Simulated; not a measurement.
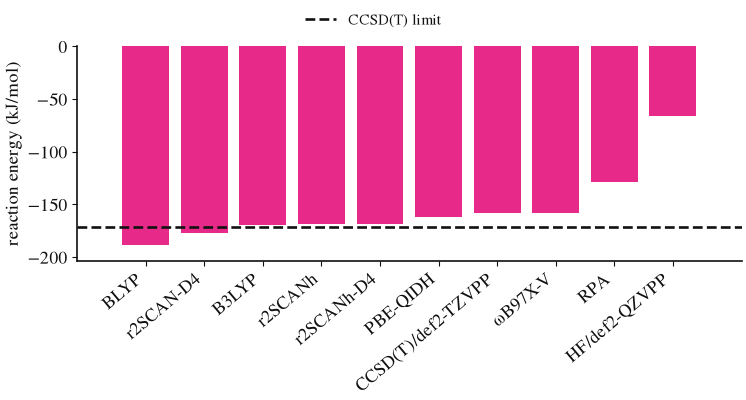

Electronic reaction energy of SiH₃OF (O[SiH2]F) + F ([F]) [doublet] → SiH₂OF (O[SiH]F) [doublet] + HF (F) (SMILES in brackets) at several levels (functionals in def2-TZVPP unless a basis is named), isolated molecules at PBE0-D4 triple-zeta geometries, minima by their frequencies, no zero-point or thermal terms. The line is frozen-core CCSD(T) at the basis limit (MP2 extrapolated from triple and quadruple zeta, plus CCSD(T) less MP2 in a smaller set). PBE-QIDH and RPA hold a correlation term that converges slowly with the basis, so part of the distance to the limit is basis error. No dispersion term is added to BLYP, B3LYP, r2SCANh and PBE-QIDH. The distance of CCSD(T)/def2-TZVPP to the limit includes basis error. The limit lies 12.8 kJ/mol from CCSD(T)/def2-TZVPP, so the line itself is uncertain by a part of that.

### Which level comes closest to the line (CCSD(T) limit), and which misses most?

Closest B3LYP (−169.5 kJ/mol), against −171.3 kJ/mol; farthest HF/def2-QZVPP (−66.4 kJ/mol).

### Give the values.

```csv
level,kJ/mol,less CCSD(T) limit
BLYP,−188.5,−17.2
r2SCAN-D4,−177.1,−5.8
B3LYP,−169.5,1.8
r2SCANh,−169.2,2.1
r2SCANh-D4,−169.0,2.3
PBE-QIDH,−161.9,9.4
CCSD(T)/def2-TZVPP,−158.5,12.8
ωB97X-V,−157.9,13.4
RPA,−128.5,42.8
HF/def2-QZVPP,−66.4,104.9
CCSD(T) limit,−171.3,0.0
```
